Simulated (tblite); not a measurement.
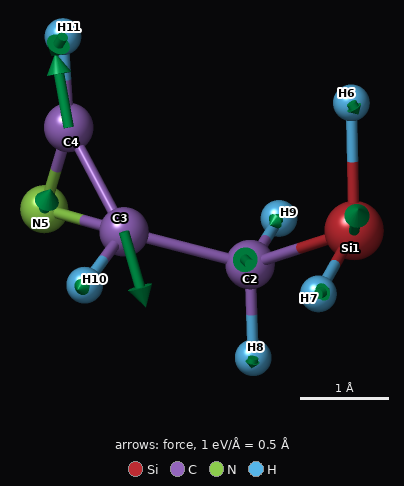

Starting geometry of C3H6NSi (multiplicity 2) with the computed forces as green arrows. Style: ball-and-stick. Shown at a tilt.

These are results of GFN2-xTB geometry optimisation, gas phase in tblite 0.8.0, not measurements. 

Question: Is this structure relaxed? If not, where do the atoms go?

Answer: It isn't relaxed: the largest force vector, on C3, is 1.81 eV/Å. The final displacements follow the starting forces only in part (cosine between the two patterns 0.51). The atom that moves furthest after the best rigid fit is Si1 (0.10 Å). By element the largest moves are Si 0.10 Å, N 0.09 Å, H 0.08 Å, C 0.07 Å. Near-neighbour distances that change, for instance: Si1–C2 1.851 → 1.902 Å, C3–C4 1.405 → 1.448 Å, Si1–H7 1.487 → 1.457 Å, C3–N5 1.533 → 1.505 Å. Bond angles that change, for instance: C3–C4–H11 138.2° → 149.2°, N5–C4–H11 151.6° → 143.5°, H6–Si1–H7 107.6° → 112.6°. The energy falls by 0.192 eV in 42 geometry steps.

Timing: the GFN2-xTB geometry optimisation behind this (11 atoms in its input) took 0.17 s (wall time) on one thread of Arm Neoverse V1, with a peak memory of 0.18 GiB. The host was shared with other jobs, which can slow a run.
